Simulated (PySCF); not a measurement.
**B₃⁺: relaxation and vibrations of the triplet**

Aim: relax B₃⁺ as a triplet from a obtuse triangle start, check by its vibrations whether the end is a minimum, and collect its spectrum and constants.

The runs use PySCF 2.14.0; PBE0, basis B def2-TZVP, no relativity, density fitting.

## 1. Starting geometry

3 atoms, charge 1, spin multiplicity 3.

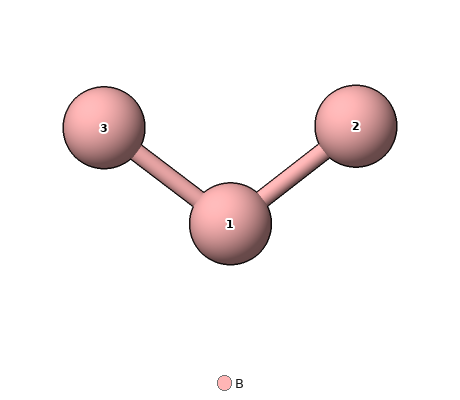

As it starts; boron pink; atoms are numbered from 1 in the order of the file.

```xyz
3
charge 1 multiplicity 3
B     0.0000    0.0000    0.0000
B     1.3260    1.0200    0.0000
B    -1.3260    1.0200    0.0000
```

## 2. The SCF at the typed geometry

The steps below are one call of a driver around PySCF. For each, scf.py gives the equivalent set-up of the SCF; relaxations use the driver's own optimiser. After this first run the driver tries any further starts and a stability analysis.

The input, scf.py:

```python
from pyscf import gto, scf, dft
mol = gto.M(atom='''
B      0.000000     0.000000     0.000000
B      1.326000     1.020000     0.000000
B     -1.326000     1.020000     0.000000''',
    basis={'B': 'def2-TZVP'},
    charge=1, spin=2)
mf = dft.UKS(mol, xc='PBE0')
mf.grids.atom_grid = (50, 194)
aux = {'B': 'def2-universal-JKFIT'}
mf = mf.density_fit(auxbasis=aux)
mf.conv_tol = 1e-08
mf.diis_space = 10
mf.max_cycle = 60
mf.init_guess = 'minao'
mf.verbose = 4
mf.kernel()
```

Started as:

```console
OMP_NUM_THREADS=4 python axn.py task.json out
```

The log of the run:

```text
init E= -74.219273981337
[... the frontier-level lines of each cycle are left out ...]
cycle= 1 E= -73.7206319521363  delta_E= 0.499  |g|= 0.177  |ddm|= 0.994
cycle= 2 E= -73.7294324406194  delta_E= -0.0088  |g|= 0.183  |ddm|= 0.472
cycle= 3 E= -73.7549433743244  delta_E= -0.0255  |g|= 0.0819  |ddm|= 0.258
cycle= 4 E= -73.7608817849366  delta_E= -0.00594  |g|= 0.0129  |ddm|= 0.0887
cycle= 5 E= -73.7613360907765  delta_E= -0.000454  |g|= 0.0068  |ddm|= 0.0307
cycle= 6 E= -73.7615308629303  delta_E= -0.000195  |g|= 0.0028  |ddm|= 0.0247
cycle= 7 E= -73.7615801808137  delta_E= -4.93e-05  |g|= 0.000741  |ddm|= 0.0169
cycle= 8 E= -73.7615832297855  delta_E= -3.05e-06  |g|= 0.000264  |ddm|= 0.00452
cycle= 9 E= -73.761583630778  delta_E= -4.01e-07  |g|= 0.00012  |ddm|= 0.0015
cycle= 10 E= -73.7615837386138  delta_E= -1.08e-07  |g|= 8.58e-05  |ddm|= 0.000588
cycle= 11 E= -73.7615838590706  delta_E= -1.2e-07  |g|= 4.52e-05  |ddm|= 0.00102
cycle= 12 E= -73.7615839002848  delta_E= -4.12e-08  |g|= 1.05e-05  |ddm|= 0.000893
cycle= 13 E= -73.7615839014229  delta_E= -1.14e-09  |g|= 1.51e-06  |ddm|= 0.000162
Extra cycle  E= -73.7615839014277  delta_E= -4.75e-12  |g|= 1.16e-06  |ddm|= 3.39e-06
converged SCF energy = -73.7615839014277  <S^2> = 2.0639338  2S+1 = 3.042324
```

This step, with its further starts and checks, needed 6.4 s of wall time on 4 threads of Arm Neoverse V1, shared host.

The starts that the driver tried:

```csv
start,energy (Eh)
the minimal-basis guess,-73.761584
a thermally smeared density,-73.784821
a smeared PBE density,-73.784821
```

This is not the lowest solution: one lies 61.0 kJ/mol lower, at -73.78482 Eh, and the relaxation starts from that.

## 3. Relaxation: obtuse triangle start, triplet

The program finds C2v symmetry in the start, which this walk keeps. The walk stops when the largest gradient is under 0.0003 Eh/bohr and the energy has settled too.

scf.py, as its differences from that of step 2:

```diff
@@ -3,3 +3,3 @@
-B      0.000000     0.000000     0.000000
-B      1.326000     1.020000     0.000000
-B     -1.326000     1.020000     0.000000''',
+B      0.000000    -0.680000     0.000000
+B      1.326000     0.340000     0.000000
+B     -1.326000     0.340000     0.000000''',
@@ -15 +14,0 @@
-mf.init_guess = 'minao'
```

The optimiser's trace:

```csv
step,energy (Eh),change (kJ/mol),largest symmetric gradient (Eh/bohr)
0,-73.784821,0.00,0.03406
1,-73.788980,-10.92,0.01679
2,-73.791249,-16.88,0.00857
3,-73.794006,-24.12,0.00887
4,-73.796544,-30.78,0.00623
5,-73.797449,-33.16,0.00826
6,-73.797941,-34.45,0.01168
7,-73.798603,-36.18,0.00953
8,-73.799401,-38.28,0.00168
9,-73.799548,-38.67,0.00386
10,-73.799600,-38.80,0.00046
11,-73.799607,-38.82,0.00005
```

The walk took 11 s.

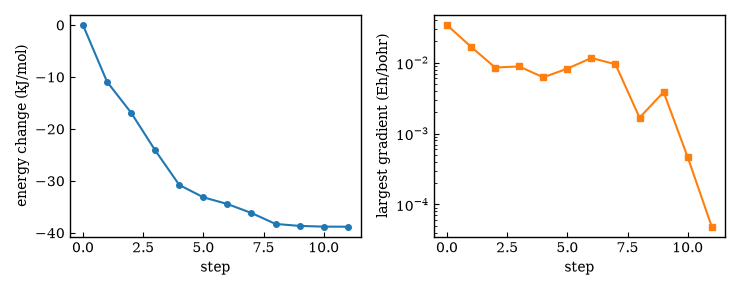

How energy and gradient fall.

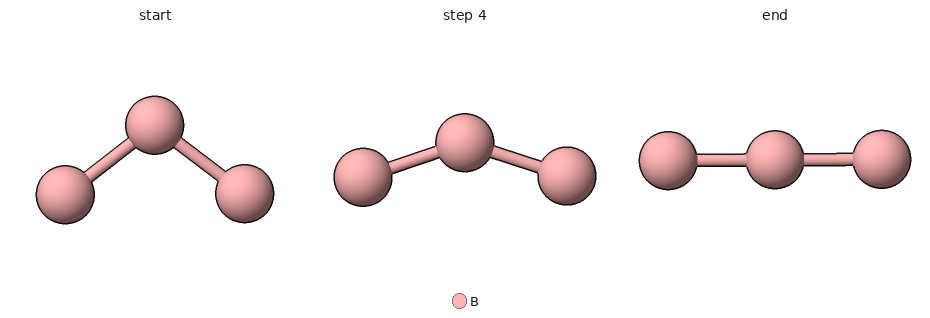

Start and end of the relaxation, with a step between.

After 11 steps and 38.8 kJ/mol it ends at D∞h: B–B 1.578 Å (×2); B–B–B 179.7°.

## 4. Frequencies

The point is checked on the finer grid, and tightened if its gradient asks for it. The Hessian and the dipole derivatives come from central differences of analytic gradients, with steps of 0.02 bohr.

scf.py, as its differences from that of step 3:

```diff
@@ -3,3 +3,3 @@
-B      0.000000    -0.680000     0.000000
-B      1.326000     0.340000     0.000000
-B     -1.326000     0.340000     0.000000''',
+B      0.000000     0.000000     0.000000
+B      1.577866     0.000000     0.000000
+B     -1.577866     0.000000     0.000000''',
@@ -9 +9 @@
-mf.grids.atom_grid = (50, 194)
+mf.grids.atom_grid = (75, 302)
@@ -12 +12 @@
-mf.conv_tol = 1e-08
+mf.conv_tol = 1e-10
```

This SCF starts from the last density.

Log of the central SCF (cycles and frontier levels):

```text
init E= -73.799608123068
[... the frontier-level lines of each cycle are left out ...]
cycle= 1 E= -73.7996081230664  delta_E= 1.56e-12  |g|= 1.32e-06  |ddm|= 2.36e-06
Extra cycle  E= -73.7996081230639  delta_E= 2.53e-12  |g|= 2.16e-06  |ddm|= 3.83e-06
converged SCF energy = -73.7996081230639  <S^2> = 3.0067035  2S+1 = 3.6092678
```

The whole step took 10 s.

Geometry: D∞h; B–B 1.578 Å (×2); B–B–B 180.0°.

Harmonic modes (main isotopes):

| ω (cm⁻¹) | IR (km/mol) | μ (u) | type |
| --- | --- | --- | --- |
| 160 | 0.4 | 11.01 | bend |
| 195 | 0.6 | 11.01 | bend |
| 832 | 0.0 | 11.01 | stretch |
| 1343 | 534 | 11.01 | stretch |

Every mode is real; the point is a minimum.

Here the density breaks the symmetry of the frame, and no labels are given; pairs that should be degenerate can split.

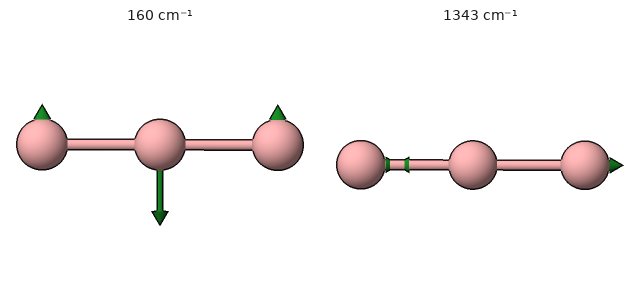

How the atoms move in 2 of the modes.

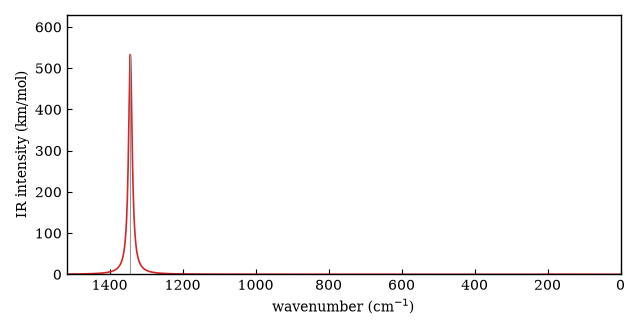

The harmonic infrared spectrum (widths in cm⁻¹). Lines are broadened to a width of 12 cm⁻¹ (Lorentzian).

Constants and moments:

```yaml
Dipole_moment_about_the_centre_of_mass: 0.00 D
Highest_occupied_level: -13.75 eV
Lowest_empty_level: -10.97 eV
Rotational_constants: 0.3075 cm⁻¹
Zero-point_energy: 15.1 kJ/mol
Principal_polarisabilities: 26.9, 28.5, 69.6 bohr³
Principal_traceless_quadrupole_moments_about_the_centre_of_mass: -5.65, -5.60, 11.25 D Å
Entropy_at_298.15_K_and_1_bar_electronic_part_spin_only: 239.0 J/(mol K)
Heat_capacity_Cp_at_298.15_K: 47.8 J/(mol K)
Enthalpy_at_298.15_K_above_0_K: 12.03 kJ/mol
Rotational_symmetry_number: 2
Spin_squared_⟨S²⟩: 3.007
```

Populations by atom (charges in e):

```
atom  Mulliken  Löwdin  polar tensor  spin (Mulliken)  Mayer order to B1
  B1     -0.01   -0.04         -0.38             0.19                  –
B2,3      0.50    0.52          0.69             0.90               1.49
```

Mulliken populations on B1: s 3.11, p 1.86, d 0.03, f 0.01.

## 5. What came out

```
                                          quantity                           value
                                           minimum   broken-symmetry (Ms = 1), D∞h
                                          geometry  B–B 1.578 Å (×2); B–B–B 180.0°
                                wavenumbers (cm⁻¹)             160, 195, 832, 1343
                    dipole moment (centre of mass)                          0.00 D
highest occupied, lowest empty level (either spin)               -13.75, -10.97 eV
                         polar-tensor charge of B1                         -0.38 e
                                 zero-point energy                     15.1 kJ/mol
                               entropy at 298.15 K                 239.0 J/(mol K)
                                              ⟨S²⟩                           3.007
```

In words: From C2v at the start the molecule goes to a D∞h minimum. The determinant is spin-contaminated (⟨S²⟩ = 3.01 against 2.00), so it is no pure spin state. In the infrared the band at 1343 cm⁻¹ (stretch) leads. The first SCF alone would have been 61 kJ/mol too high. Only this shape and spin were tried, so other structures or states may lie lower. The determinant is spin-contaminated (⟨S²⟩ = 3.01, pure value 2.00). The SCF density has lower symmetry than the nuclear frame.

The search up to here took 28 s.
